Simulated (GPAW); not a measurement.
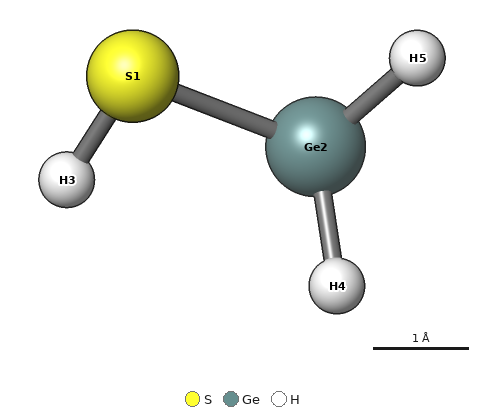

*The structure as given in the input (ball-and-stick view, seen on its broad side; atoms are numbered from 1 in the order of the input). Sticks mark near contacts.*

Bond lengths as drawn: Ge–H 1.55 Å, Ge–S 2.22 Å and H–S 1.34 Å.

# Run report: GeH₃S, property calculation

System: GeH₃S, multiplicity 2, SMILES [SH][GeH2].
Method: BLYP (no datasets)/real-space grid, UKS, scalar-relativistic datasets (GPAW 26.7.0).

The geometry comes from this level: PBE0-D4/def2-TZVP.

## The input (sp.py)
```python
import numpy as np
from ase import Atoms
from ase.units import Debye
from gpaw import GPAW

# Structure
system = Atoms(['S', 'Ge', 'H', 'H', 'H'],
    positions=[[  1.138600,  -0.803200,   0.659500],
               [ -0.389500,   0.679300,   0.030100],
               [  0.246200,  -1.778900,   0.894600],
               [ -1.364100,   0.019600,  -0.978800],
               [  0.418600,   1.809400,  -0.646900]])
system.center(vacuum=4.5)
system.set_initial_magnetic_moments([0.5, 0.5, 0.0, 0.0, 0.0])

# DFT calculator
calculator = GPAW(mode='fd',
                  xc='BLYP',
                  h=0.2,
                  symmetry='off',
                  occupations={'name': 'fermi-dirac', 'width': 0.02, 'fixmagmom': True},
                  maxiter=82,
                  txt='-')
system.calc = calculator

energy = system.get_potential_energy()
print(f'Energy: {energy:.5f} eV')
forces = system.get_forces()
print('Forces (eV/Ang)')
for symbol, f in zip(system.symbols, forces):
    print(f'{symbol:2} {f[0]:9.4f} {f[1]:9.4f} {f[2]:9.4f}')
dipole = system.get_dipole_moment() / Debye
print(f'Dipole                  {np.linalg.norm(dipole):.3f} D')
```

Run on 1 thread of Intel Xeon @ 2.50GHz (Skylake/Cascade Lake), 189 GiB of memory available, shared host.

Launched with:
```bash
python3 sp.py
```

## Log
```
__  _  _
 | _ |_)|_||  |
 |__||  | ||/\| - 26.7.0

units:  Angstrom and eV
cores:  1
OpenMP: False

Versions:
  Python: 3.12.14
  ASE:    3.29.0
  Numpy:  2.5.5
  Scipy:  1.18.1
  Libxc:  7.0.0

Input parameters:
  mode=FD(),
  h=0.2,
  maxiter=82,
  occupations=Occupations(name='fermi-dirac', width=0.02, fixmagmom=True),
  symmetry=Symmetry(point_group=False, time_reversal=False),
  xc=XC(name='BLYP')
FileNotFoundError: Could not find required PAW dataset file "S.BLYP".

You need to set the GPAW_SETUP_PATH environment variable to point to
the directories where PAW dataset and basis files are stored.  See
```

## What the run reported

| quantity | value |
| --- | --- |
| outcome | refused by the program |

## Diagnosis

Some settings of this run were drawn to be unusual or wrong (xc set to BLYP (no datasets) (from PBE)). The program refused the input.

Time and hardware: the GPAW run behind this (5 atoms in its input) lasted 1.6 s of wall time on one thread of Intel Xeon at 2.5 GHz (Skylake/Cascade Lake). The machine was shared with other jobs.
